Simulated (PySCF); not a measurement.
## Electronic structure of C5H10O2Si (SMILES [SiH3]O[C@H]1C=COCC1) in real space

```yaml
atoms:
  - { symbol: Si, position_ang: [2.8609, -0.3033, 0.2454] }
  - { symbol: O, position_ang: [1.5309, 0.5676, -0.0445] }
  - { symbol: C, position_ang: [0.2077, 0.3749, 0.3657] }
  - { symbol: C, position_ang: [-0.6241, 1.5362, -0.1050] }
  - { symbol: C, position_ang: [-1.8531, 1.3701, -0.5754] }
  - { symbol: O, position_ang: [-2.5334, 0.1997, -0.6308] }
  - { symbol: C, position_ang: [-1.8988, -0.8991, -0.0028] }
  - { symbol: C, position_ang: [-0.3906, -0.9080, -0.2193] }
  - { symbol: H, position_ang: [2.8077, -1.6275, -0.3850] }
  - { symbol: H, position_ang: [3.0543, -0.5101, 1.6854] }
  - { symbol: H, position_ang: [3.8490, 0.5759, -0.3551] }
  - { symbol: H, position_ang: [0.1909, 0.3177, 1.4678] }
  - { symbol: H, position_ang: [-0.1577, 2.5050, -0.1002] }
  - { symbol: H, position_ang: [-2.4522, 2.1812, -0.9630] }
  - { symbol: H, position_ang: [-2.1183, -0.8661, 1.0740] }
  - { symbol: H, position_ang: [-2.3626, -1.7921, -0.4284] }
  - { symbol: H, position_ang: [0.0510, -1.7880, 0.2478] }
  - { symbol: H, position_ang: [-0.1704, -0.9279, -1.2884] }
```

Geometry: GFN2-xTB.

These are results of PBE0/pcSseg-1, SCF density, gas phase, non-relativistic (PySCF), not measurements.

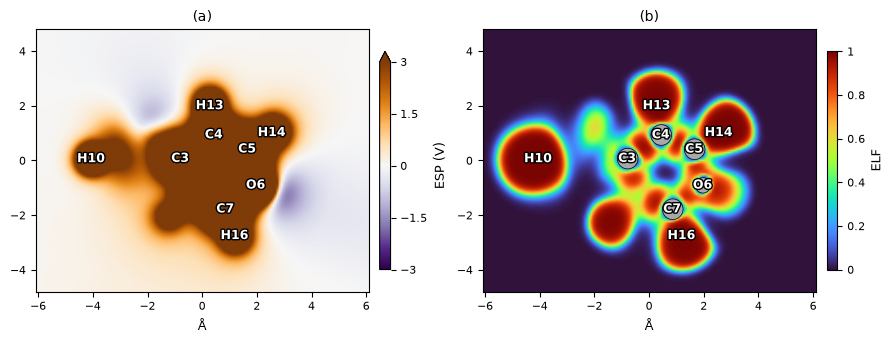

Figure 1. (a) electrostatic potential; (b) ELF on the plane of atoms C4, C5 and O6. Grey discs cover the atomic cores in the ELF map.

> What do the fields say about this system?

- Atoms in the plane: C, O and H.
- C–C (1.33 Å): the ELF peaks at about 0.95 between the atoms (a short, multiple covalent bond).
- C–O (1.35 Å): the ELF peaks at about 0.90 between the atoms; a shared but strongly polarised pair.
- C–H (1.08 Å): the ELF climbs to about 1 towards the hydrogen, as it does in any bond to H (a covalent bond by its length).
- C–O (1.42 Å): the ELF peaks at about 0.90 between the atoms; a shared but strongly polarised pair.
- C–C (1.50 Å): the ELF peaks at about 0.95 between the atoms; a covalent bond.
- The ELF also peaks beside O6, away from the bonds: lone-pair regions.
- In this plane, outside the dense part of the molecule, the potential is most negative (−1.6 V) near O6.

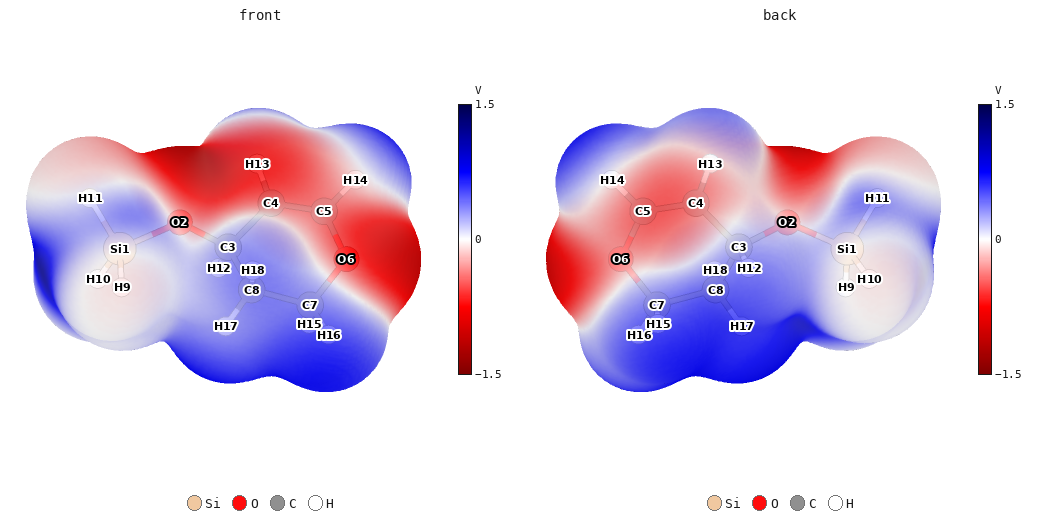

Figure 2. The molecular electrostatic potential painted on the density surface at 0.001 e/bohr³, seen from the front and from behind; red is negative and blue positive.

> Which sites attract a positive test charge, and which a negative one?

A positive charge is drawn to the negative regions and a negative charge to the positive ones. The most negative region (about −1.2 V) lies over O2, the most positive (about +1.0 V) over Si1. O2 is a likely acceptor of a hydrogen bond.

The PBE0/pcSseg-1 NMR shielding run behind this (18 atoms in its input) took 46 s of wall time on one thread of Arm Neoverse V2, with a peak memory of 0.85 GiB. The host was shared with other jobs.
